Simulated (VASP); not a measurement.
# Geometry relaxation of CoO

System: CoO (2 atoms in the cell).
Method: Kohn-Sham DFT of a periodic cell, PBE, VASP PAW PBE potentials, recommended (VASP 6.6.1).

The structure was built on a prototype by a generator; it need not be a known phase.

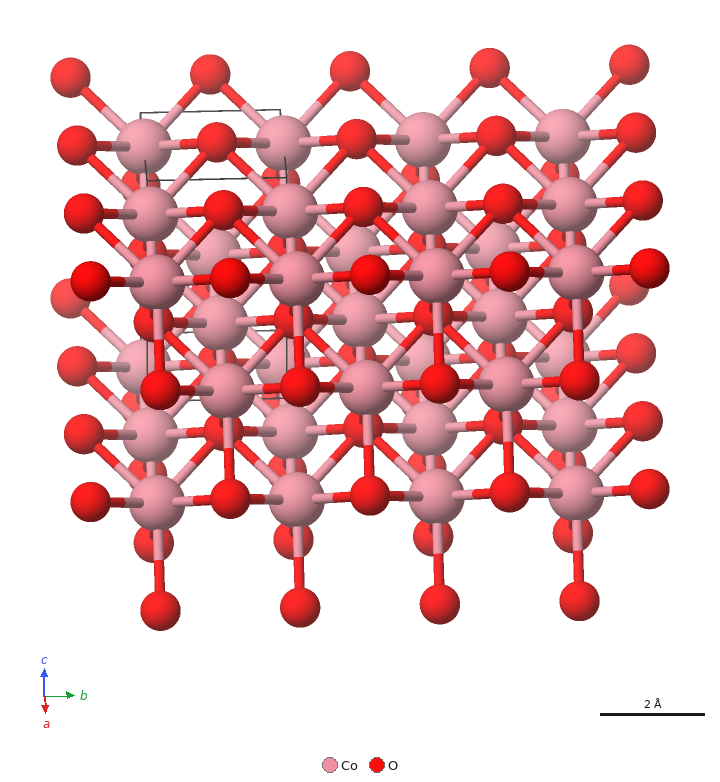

The structure as given in the input (ball-and-stick view of the cell 2 times as large as that of the calculation, set on its symmetry axes, repeated 3 × 3 × 1, seen at an oblique angle; bonded neighbours outside the cell are drawn too). Near neighbours in the crystal (not all of them lie inside the picture): Co has 6 O at 2.09 to 2.13 Å; O has 6 Co at 2.09 to 2.13 Å.

INCAR:
```
SYSTEM = CoO
ALGO = Fast
EDIFF = 1E-6
EDIFFG = -0.01
ENCUT = 520
GGA = XX
IBRION = 2
ISIF = 2
ISMEAR = -1
ISPIN = 2
LASPH = .TRUE.
LCHARG = .FALSE.
LMAXMIX = 4
LORBIT = 11
LREAL = .FALSE.
LWAVE = .FALSE.
MAGMOM = 2 0
NELM = 95
NSW = 30
PREC = Accurate
SIGMA = 0.05
```

KPOINTS:
```
k-points
0
G
  8 8 7
  0 0 0
```

POSCAR:
```
CoO
1.0
    2.7153120000      0.0000000000      0.0000000000
   -1.3576608000      2.4495100000      0.0000000000
    0.0000000000      0.0000000000      2.7217200000
Co O
1 1
Direct
    0.0000000000      0.0000000000      0.5000000000
    0.6666700000      0.3333300000      0.0000000000
```

Run as:
```bash
cat potpaw_PBE.64/Co/POTCAR potpaw_PBE.64/O/POTCAR > POTCAR
mpirun -np 1 vasp_std > vasp.out
```

Parts of OUTCAR:
```
SYSTEM = CoO
   EDIFF = 1E-6
   EDIFFG = -0.01
   ENCUT = 520
   GGA = XX
   IBRION = 2
   ISIF = 2
   ISMEAR = -1
   ISPIN = 2
   LASPH = .TRUE.
   LORBIT = 11
   LREAL = .FALSE.
   NELM = 95
   NSW = 30
   PREC = Accurate
```

Outcome:

- outcome: refused by the program
- space group (tolerance 0.01 Å): Amm2 (38)
- hardware: 1 thread of Intel Xeon (Emerald Rapids), 450 GiB of memory available, shared host

Some settings of this run were drawn to be unusual or wrong (NELM set to 95; NSW set to 30; GGA set to XX). The program refused the input: “Error: One of the selected functionals does not exist. ---->  I REFUSE TO CONTINUE WITH THIS SICK JOB ... BYE!!! <----”

Timing: the PBE relaxation behind this (2 atoms in its input) lasted 5.6 s of wall time on one MPI rank of Intel Xeon Platinum 8559C (Emerald Rapids). The machine was shared with other jobs.
